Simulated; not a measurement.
# Photoemission of amorphous Ga2O3, part 2 of 7

Wanted: XPS lines and valence band of amorphous Ga2O3, from a random start taken through short hot and cool dynamics.

DFT, PBE, plane-wave PAW, scalar-relativistic; PAW set soft_1.

So far: The structure; Relaxing the atoms.

## Step 3: Dynamics at 3000 K

A short run with the thermostat set to 3000 K, starting from rest and too brief to equilibrate, lets the random network rearrange; the cutoff and mesh are cut down, since only a plausible structure is wanted. It starts from the last accepted geometry of the run before, which hadn't met its force target.

File input.yaml:

```yaml
crystal:
  lattice:
    - [7.4356147782, 0.0, 0.0]
    - [0.0, 7.4356147782, 0.0]
    - [0.0, 0.0, 7.4356147782]
  atoms:
    - { symbol: Ga, position: [0.60190006, 0.2341606, 0.42932281] }
    - { symbol: Ga, position: [0.43942809, 1.00634086, 0.6968411] }
    - { symbol: Ga, position: [0.06546843, 1.01689372, 0.8866706] }
    - { symbol: Ga, position: [0.78269439, 0.01339028, 0.17659468] }
    - { symbol: Ga, position: [0.82410469, 0.44947097, 0.77537059] }
    - { symbol: Ga, position: [0.68595606, 0.50513617, 0.13637877] }
    - { symbol: Ga, position: [0.37001809, 0.38787647, 0.82807343] }
    - { symbol: Ga, position: [0.90276678, 0.70407749, 0.42104172] }
    - { symbol: Ga, position: [0.2943844, 1.02300781, 0.27317634] }
    - { symbol: Ga, position: [0.08223207, 0.40126756, 0.11302643] }
    - { symbol: Ga, position: [0.15992128, 0.70460953, 0.87914533] }
    - { symbol: Ga, position: [0.49978638, 0.67482477, 0.46716164] }
    - { symbol: Ga, position: [0.65223336, 0.8099411, 0.8329357] }
    - { symbol: Ga, position: [0.17454186, 0.41826481, 0.47914505] }
    - { symbol: O, position: [0.38625912, 0.2272459, 0.59184696] }
    - { symbol: O, position: [0.90554073, -0.01579385, 0.40361115] }
    - { symbol: O, position: [1.12791978, 0.93085484, 0.11625374] }
    - { symbol: O, position: [0.13264808, 0.25368272, -0.1230131] }
    - { symbol: O, position: [0.82180427, 0.96174845, -0.06062592] }
    - { symbol: O, position: [0.83368681, 0.29947719, 0.17002911] }
    - { symbol: O, position: [0.68793518, 0.24029661, 0.77036212] }
    - { symbol: O, position: [0.5341717, 0.45971975, 0.34339582] }
    - { symbol: O, position: [0.94171568, 0.45647429, 0.56401564] }
    - { symbol: O, position: [0.543611, 0.22464706, 0.90865089] }
    - { symbol: O, position: [0.54273347, 0.079956, 0.23707589] }
    - { symbol: O, position: [0.7787075, 0.06956842, 0.53593188] }
    - { symbol: O, position: [0.7133008, 0.70232498, 0.60527947] }
    - { symbol: O, position: [0.19969337, 0.25549885, 0.29092739] }
    - { symbol: O, position: [0.31360621, 0.56481221, 0.64623654] }
    - { symbol: O, position: [0.10037717, 0.59989619, 0.3090304] }
    - { symbol: O, position: [0.60994876, 0.56618076, 0.90269456] }
    - { symbol: O, position: [0.28846761, 0.53895127, 0.0158498] }
    - { symbol: O, position: [0.7153617, 0.73501333, 0.24218751] }
    - { symbol: O, position: [0.94982879, 0.57220985, 0.9526295] }
    - { symbol: O, position: [0.35505739, 0.87883251, 0.47406329] }
kpoints:
  mp_grid: { grid: [1, 1, 1] }
scf:
  occupations: { method: fermi_dirac, width: 0.1 }
  n_extra_bands: 23
hamiltonian:
  xc: pbe
  pseudopotentials: { kind: paw, paw: { folder: soft_1 } }
output:
  forces: true
basis:
  ecutwfc: 320
md:
  timestep: 1.5
  n_steps: 495
  ensemble: nvt_langevin
  temperature: 3000
  seed: 1
```

The run is started by

```
> dft run input.yaml --threads 8 --pin off --max-ram 23552MiB --backend cpu --events-out ev --progress --plain --runs-dir out
```

Numbers of over 12 decimals in the logs are rounded to 6 here.

The program printed:

```text
Warning: md: disabling space-group detection — thermal motion breaks the input geometry's symmetry, so no spatial operation reduces the k-mesh or symmetrises the density; time reversal is kept, so that k and −k are solved as one point where they differ and the mesh holds both, and exact exchange and, on two spinor components, a DFT+U term hold to it where the run has them: on two components no moment then forms, and  [...]
[...]
Crystal: 35 atoms, lattice volume = 411.103 Å³
Basis set: ecut = 320 eV, 5377 PW (Γ), exchange–correlation on 90×90×90 points (8 copies of the dense FFT grid, shifted against one another)
Bands: 177, of which v1, the nominal top of the filled ones, is band 154 counted from 1 (153 counted from 0)
Symmetry: 1 space group operations
k-points: 1
[...]
SCF iter   1: F=—  HF=-64885.190813 eV  |F-HF|=—  |Δ(HF+E_count)|=         —  Δρ=1.31e-1  dr2=7.57e1  ethr=3.10e-3  ⟨swp⟩=5.0  Hψ=576  notcnv=0  defer=4
[...]
SCF iter  15: F=-64869.899368 eV  HF=-64869.899368 eV  |F-HF|=1.80e-9  |Δ(HF+E_count)|=   1.70e-8  Δρ=1.50e-6  dr2=9.64e-9  ethr=1.14e-11  ⟨swp⟩=4.0  Hψ=535  notcnv=0
SCF 1 converged in 15 iterations: F = -64869.899368 eV  dr2 = 9.64e-9
[...]
md step     0: t =     0.00 fs  T =     0.0 K  F+E_penalty+E_count = -64869.89936850 eV  E_kin = 0.000000 eV  (15 SCF iters)
[...]
SCF iter   7: F=-64869.900118 eV  HF=-64869.900118 eV  |F-HF|=9.24e-10  |Δ(HF+E_count)|=   1.63e-8  Δρ=2.32e-6  dr2=2.26e-8  ethr=1.14e-11  ⟨swp⟩=4.0  Hψ=539  notcnv=0
SCF 2 converged in 7 iterations: F = -64869.900118 eV  dr2 = 2.26e-8
md step     1: t =     1.50 fs  T =    89.0 K  F+E_penalty+E_count = -64869.90011795 eV  E_kin = 0.402871 eV  (7 SCF iters)
[...]
SCF iter   8: F=-64869.893585 eV  HF=-64869.893585 eV  |F-HF|=6.18e-10  |Δ(HF+E_count)|=   2.94e-8  Δρ=1.98e-6  dr2=1.79e-8  ethr=1.14e-11  ⟨swp⟩=2.0  Hψ=571  notcnv=0
SCF 3 converged in 8 iterations: F = -64869.893585 eV  dr2 = 1.79e-8
md step     2: t =     3.00 fs  T =   191.7 K  F+E_penalty+E_count = -64869.89358450 eV  E_kin = 0.867089 eV  (8 SCF iters)
[... from here on, the SCF cycles and remarks between the steps are left out ...]
md step     3: t =     4.50 fs  T =   292.4 K  F+E_penalty+E_count = -64869.87377399 eV  E_kin = 1.322709 eV  (9 SCF iters)
md step     4: t =     6.00 fs  T =   349.2 K  F+E_penalty+E_count = -64869.83249631 eV  E_kin = 1.579854 eV  (9 SCF iters)
md step     5: t =     7.50 fs  T =   345.2 K  F+E_penalty+E_count = -64869.77126723 eV  E_kin = 1.561917 eV  (7 SCF iters)
md step     6: t =     9.00 fs  T =   459.9 K  F+E_penalty+E_count = -64869.69150597 eV  E_kin = 2.080838 eV  (8 SCF iters)
md step     7: t =    10.50 fs  T =   518.5 K  F+E_penalty+E_count = -64869.58105561 eV  E_kin = 2.345930 eV  (7 SCF iters)
md step     8: t =    12.00 fs  T =   545.8 K  F+E_penalty+E_count = -64869.44143482 eV  E_kin = 2.469234 eV  (8 SCF iters)
md step     9: t =    13.50 fs  T =   583.1 K  F+E_penalty+E_count = -64869.28322112 eV  E_kin = 2.637935 eV  (8 SCF iters)
md step    10: t =    15.00 fs  T =   527.0 K  F+E_penalty+E_count = -64869.12329063 eV  E_kin = 2.384367 eV  (9 SCF iters)
md step    11: t =    16.50 fs  T =   530.1 K  F+E_penalty+E_count = -64868.97251265 eV  E_kin = 2.398331 eV  (8 SCF iters)
md step    12: t =    18.00 fs  T =   580.7 K  F+E_penalty+E_count = -64868.83024331 eV  E_kin = 2.627272 eV  (8 SCF iters)
md step    13: t =    19.50 fs  T =   656.0 K  F+E_penalty+E_count = -64868.71935241 eV  E_kin = 2.967724 eV  (8 SCF iters)
md step    14: t =    21.00 fs  T =   655.8 K  F+E_penalty+E_count = -64868.63286419 eV  E_kin = 2.966876 eV  (8 SCF iters)
md step    15: t =    22.50 fs  T =   622.8 K  F+E_penalty+E_count = -64868.55528667 eV  E_kin = 2.817710 eV  (8 SCF iters)
md step    16: t =    24.00 fs  T =   700.3 K  F+E_penalty+E_count = -64868.49663206 eV  E_kin = 3.168415 eV  (8 SCF iters)
md step    17: t =    25.50 fs  T =   759.5 K  F+E_penalty+E_count = -64868.42558092 eV  E_kin = 3.436007 eV  (8 SCF iters)
md step    18: t =    27.00 fs  T =   828.7 K  F+E_penalty+E_count = -64868.31697258 eV  E_kin = 3.749317 eV  (8 SCF iters)
md step    19: t =    28.50 fs  T =   858.5 K  F+E_penalty+E_count = -64868.16933909 eV  E_kin = 3.883874 eV  (7 SCF iters)
md step    20: t =    30.00 fs  T =   847.7 K  F+E_penalty+E_count = -64867.99984972 eV  E_kin = 3.834901 eV  (10 SCF iters)
md step    21: t =    31.50 fs  T =   882.3 K  F+E_penalty+E_count = -64867.81936022 eV  E_kin = 3.991766 eV  (8 SCF iters)
md step    22: t =    33.00 fs  T =   920.9 K  F+E_penalty+E_count = -64867.64878224 eV  E_kin = 4.166168 eV  (8 SCF iters)
md step    23: t =    34.50 fs  T =  1029.4 K  F+E_penalty+E_count = -64867.52732305 eV  E_kin = 4.657315 eV  (9 SCF iters)
md step    24: t =    36.00 fs  T =  1171.1 K  F+E_penalty+E_count = -64867.45539244 eV  E_kin = 5.298246 eV  (8 SCF iters)
md step    25: t =    37.50 fs  T =  1247.3 K  F+E_penalty+E_count = -64867.42732933 eV  E_kin = 5.643032 eV  (9 SCF iters)
md step    26: t =    39.00 fs  T =  1344.5 K  F+E_penalty+E_count = -64867.39527929 eV  E_kin = 6.082745 eV  (9 SCF iters)
md step    27: t =    40.50 fs  T =  1357.2 K  F+E_penalty+E_count = -64867.32176679 eV  E_kin = 6.140164 eV  (8 SCF iters)
md step    28: t =    42.00 fs  T =  1333.0 K  F+E_penalty+E_count = -64867.21015255 eV  E_kin = 6.030574 eV  (8 SCF iters)
md step    29: t =    43.50 fs  T =  1281.0 K  F+E_penalty+E_count = -64867.07283596 eV  E_kin = 5.795359 eV  (8 SCF iters)
md step    30: t =    45.00 fs  T =  1398.4 K  F+E_penalty+E_count = -64866.92261141 eV  E_kin = 6.326425 eV  (10 SCF iters)
md step    31: t =    46.50 fs  T =  1373.5 K  F+E_penalty+E_count = -64866.73939706 eV  E_kin = 6.213776 eV  (8 SCF iters)
md step    32: t =    48.00 fs  T =  1391.9 K  F+E_penalty+E_count = -64866.51857997 eV  E_kin = 6.296979 eV  (8 SCF iters)
md step    33: t =    49.50 fs  T =  1324.8 K  F+E_penalty+E_count = -64866.28284645 eV  E_kin = 5.993721 eV  (8 SCF iters)
md step    34: t =    51.00 fs  T =  1345.0 K  F+E_penalty+E_count = -64866.06973287 eV  E_kin = 6.084773 eV  (8 SCF iters)
md step    35: t =    52.50 fs  T =  1346.4 K  F+E_penalty+E_count = -64865.86818241 eV  E_kin = 6.091036 eV  (7 SCF iters)
md step    36: t =    54.00 fs  T =  1432.6 K  F+E_penalty+E_count = -64865.67570812 eV  E_kin = 6.481313 eV  (8 SCF iters)
md step    37: t =    55.50 fs  T =  1507.5 K  F+E_penalty+E_count = -64865.50445323 eV  E_kin = 6.820140 eV  (7 SCF iters)
md step    38: t =    57.00 fs  T =  1416.6 K  F+E_penalty+E_count = -64865.37040370 eV  E_kin = 6.408678 eV  (8 SCF iters)
md step    39: t =    58.50 fs  T =  1473.2 K  F+E_penalty+E_count = -64865.28415875 eV  E_kin = 6.664743 eV  (8 SCF iters)
[...]
md step    56: t =    84.00 fs  T =  2083.7 K  F+E_penalty+E_count = -64865.29730871 eV  E_kin = 9.426875 eV  (8 SCF iters)
md step    57: t =    85.50 fs  T =  2118.1 K  F+E_penalty+E_count = -64865.35161352 eV  E_kin = 9.582370 eV  (8 SCF iters)
md step    58: t =    87.00 fs  T =  2203.4 K  F+E_penalty+E_count = -64865.33120878 eV  E_kin = 9.968623 eV  (8 SCF iters)
md step    59: t =    88.50 fs  T =  2147.1 K  F+E_penalty+E_count = -64865.21245617 eV  E_kin = 9.713714 eV  (8 SCF iters)
md step    60: t =    90.00 fs  T =  2054.5 K  F+E_penalty+E_count = -64865.02644049 eV  E_kin = 9.294875 eV  (10 SCF iters)
md step    61: t =    91.50 fs  T =  2111.8 K  F+E_penalty+E_count = -64864.80319967 eV  E_kin = 9.554078 eV  (8 SCF iters)
md step    62: t =    93.00 fs  T =  2038.4 K  F+E_penalty+E_count = -64864.56018301 eV  E_kin = 9.222038 eV  (8 SCF iters)
md step    63: t =    94.50 fs  T =  1999.9 K  F+E_penalty+E_count = -64864.33013799 eV  E_kin = 9.047702 eV  (8 SCF iters)
md step    64: t =    96.00 fs  T =  2119.0 K  F+E_penalty+E_count = -64864.10844600 eV  E_kin = 9.586417 eV  (8 SCF iters)
md step    65: t =    97.50 fs  T =  2227.0 K  F+E_penalty+E_count = -64863.85712733 eV  E_kin = 10.075246 eV  (8 SCF iters)
md step    66: t =    99.00 fs  T =  1951.4 K  F+E_penalty+E_count = -64863.52556409 eV  E_kin = 8.828543 eV  (8 SCF iters)
SCF iter   1: F=—  HF=-64863.164475 eV  |F-HF|=—  |Δ(HF+E_count)|=         —  Δρ=9.46e-4  dr2=1.29e-3  ethr=4.87e-6  ⟨swp⟩=4.0  Hψ=469  notcnv=0  defer=10
[...]
SCF iter   8: F=-64863.164302 eV  HF=-64863.164302 eV  |F-HF|=4.66e-10  |Δ(HF+E_count)|=   8.18e-9  Δρ=2.08e-6  dr2=2.00e-8  ethr=1.14e-11  ⟨swp⟩=4.0  Hψ=534  notcnv=0
SCF 68 converged in 8 iterations: F = -64863.164302 eV  dr2 = 2.00e-8
md step    67: t =   100.50 fs  T =  1775.9 K  F+E_penalty+E_count = -64863.16430224 eV  E_kin = 8.034289 eV  (8 SCF iters)
SCF iter   1: F=—  HF=-64862.854981 eV  |F-HF|=—  |Δ(HF+E_count)|=         —  Δρ=9.69e-4  dr2=1.29e-3  ethr=4.18e-6  ⟨swp⟩=3.0  Hψ=514  notcnv=0  defer=10
[...]
SCF iter   4: F=—  HF=-64862.854724 eV  |F-HF|=—  |Δ(HF+E_count)|=   1.69e-5  Δρ=4.48e-5  dr2=6.25e-6  ethr
```

Elapsed: 9.9 min, on 8 threads of Arm Neoverse V2, shared host; peak memory 0.52 GiB; 55 min of CPU time.

The trajectory, sampled:

```csv
time (fs),T (K),potential (meV/atom)
0.0,0,0.0
49.5,1325,103.3
99.0,1951,182.1
148.5,2197,155.6
198.0,2306,267.6
247.5,2509,234.6
297.0,2867,248.8
346.5,2223,293.2
396.0,3554,203.2
445.5,3697,182.9
495.0,2880,237.0
544.5,3055,162.4
594.0,2882,176.4
643.5,3091,220.3
693.0,2908,209.6
742.5,2282,278.6
```

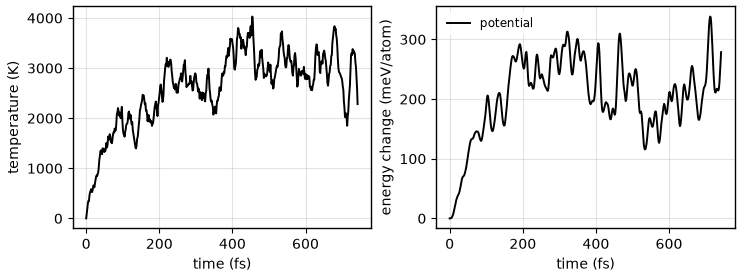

Temperature and energies against time.

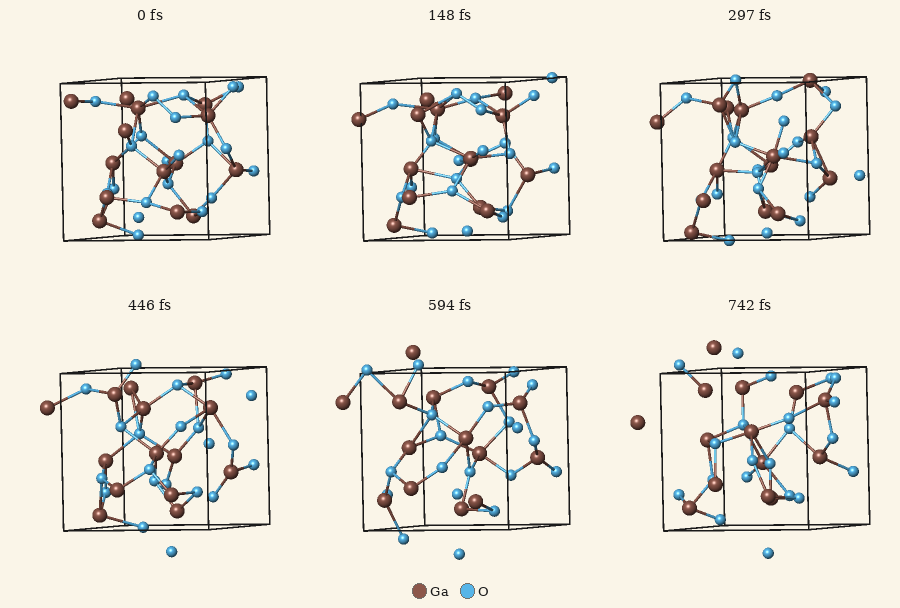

6 frames of the run. Bonds to atoms that aren't drawn are left out.

Mean square displacement at the end: Ga 1.3 Å², O 2.4 Å².

Positions (Å) and forces (eV/Å) at 742.5 fs:

```xyz
35
Lattice="7.436 0.000 0.000 0.000 7.436 0.000 0.000 0.000 7.436" Properties=species:S:1:pos:R:3:forces:R:3 pbc="T T T"
Ga    3.702    2.141    4.585    2.534    1.627   -1.663
Ga    1.971    8.186    6.603   -0.092    2.713   -1.260
Ga   -1.482    8.089    5.112    0.605    1.714    0.045
Ga    5.176    0.528    1.578    1.511    0.446   -0.291
Ga    6.729    4.029    5.995   -1.158    0.022   -0.254
Ga    4.177    3.229    1.405    2.209    0.135   -4.365
Ga    2.377    4.319    6.607    1.078    0.968    0.220
Ga    5.759    5.527    3.266    0.506   -0.244    0.579
Ga    2.362    8.251    2.149   -1.564   -1.536    1.828
Ga    0.065    3.050    0.975   -1.706   -1.467    1.586
Ga    0.111    6.343    8.439   -0.545   -4.467    0.986
Ga    2.971    5.189    3.027   -0.090    0.313    0.712
Ga    4.393    6.083    6.303    1.107    1.081    3.676
Ga    1.125    2.907    4.188   -1.509   -0.302   -1.249
O     2.255    1.149    4.069   -2.306    1.342    0.595
O     6.826   -0.413    2.514   -3.177    2.094    2.042
O     9.979    6.625   -1.304    1.402   -2.808    0.643
O     0.880    0.264    0.395    0.513    4.383    0.964
O     5.477    7.753   -0.530   -2.065   -0.718   -0.023
O     5.986    2.359    1.422   -2.120   -2.137   -0.219
O     5.465    2.558    5.191   -0.639   -1.435    0.375
O     4.120    3.336    3.041   -1.562    2.251    4.927
O     6.957    4.294    4.175    0.623    0.717    0.862
O     3.293    1.672    8.315   -0.249   -2.199   -1.417
O     4.385    0.593    3.275    1.098    0.107   -0.102
O     7.995    2.153    5.959    0.331    0.408   -0.521
O     4.108    5.826    4.602    3.171   -0.903   -4.479
O     1.260    3.134    2.300    1.295   -1.838    3.502
O     2.487    4.064    4.853   -0.873   -1.420   -1.537
O    -1.243    4.906    1.554    0.254   -2.059    0.868
O     4.075    3.800    7.160   -0.652    1.805   -2.459
O     1.132    4.229    0.377    0.932    3.433   -2.520
O     4.097    5.689    1.438   -0.284    1.224    0.991
O     6.557    5.731    6.979   -1.264   -2.338   -4.134
O     1.627    6.404    2.318    2.689   -0.910    1.091
```

The pair distribution g(r) has structure finer than the step of the table below, so its rows give means over 0.25 Å, whole bins alone (the curve runs from 0.0325 to 5.17 Å). Peaks (Å: height): O–O 2.310: 0.855, 2.635: 1.77, 2.830: 2.38, 2.960: 2.24, 4.131: 1.07, 4.392: 1.02, 5.042: 1.58; O–Ga 1.919: 4.87, 2.115: 2.77, 3.546: 1.19, 3.806: 1.99, 4.847: 1.29; Ga–Ga 2.700: 2.20, 2.830: 2.48, 3.155: 3.09, 3.416: 2.42, 3.806: 1.68, 4.652: 1.33, 4.912: 1.49.

From the last frames. Pair distribution g(r) against r; means over each step:

```csv
r (Å),O–O,O–Ga,Ga–Ga
1.25,0,0,0
1.50,0,0.0966,0
1.75,0,2.34,0
2.00,0.0101,3.14,0
2.25,0.618,1.29,0
2.50,1.14,0.789,0.0102
2.75,1.80,0.388,1.45
3.00,1.84,0.485,1.78
3.25,1.40,0.652,1.87
3.50,0.895,0.831,1.34
3.75,0.725,1.18,1.21
4.00,0.726,1.17,0.804
4.25,0.755,1.24,0.644
4.50,0.814,1.20,0.666
4.75,0.899,0.939,0.938
5.00,1.30,1.06,0.970
```

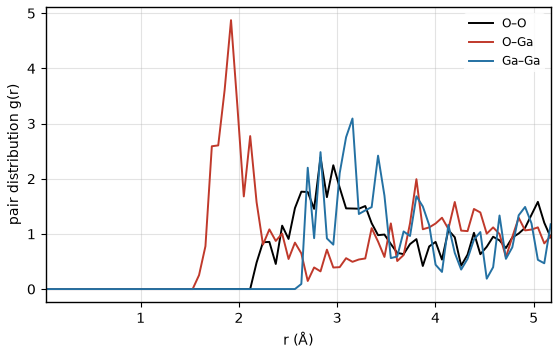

Pair distribution g(r), plotted against r.

Beyond half the shortest lattice vector, 3.7 Å, g(r) counts periodic images.

This step gave:

- free energy: -64860.1469 eV
- energy at zero smearing: -64859.9747 eV
- smearing term TS: 0.3443 eV
- Fermi energy: 7.334 eV
- gap by band count: 0.2240 eV
- symmetry operations: 1

(Continued in part 3 of 7.)

[Logs are printed without paths, hosts, clocks, repeated set-up lines and the standing remarks that a program may print on its own settings, such as how far it seeks lower states.]

[Hosts, paths, dates, database ids (printed as entryN), source tags and the programs' standing remarks are cut or masked in the printed files.]

[Maps of the electrostatic potential energy from the program leave out the sawtooth potential of an applied field or a dipole correction, so their vacuum need not be flat; work functions include it.]
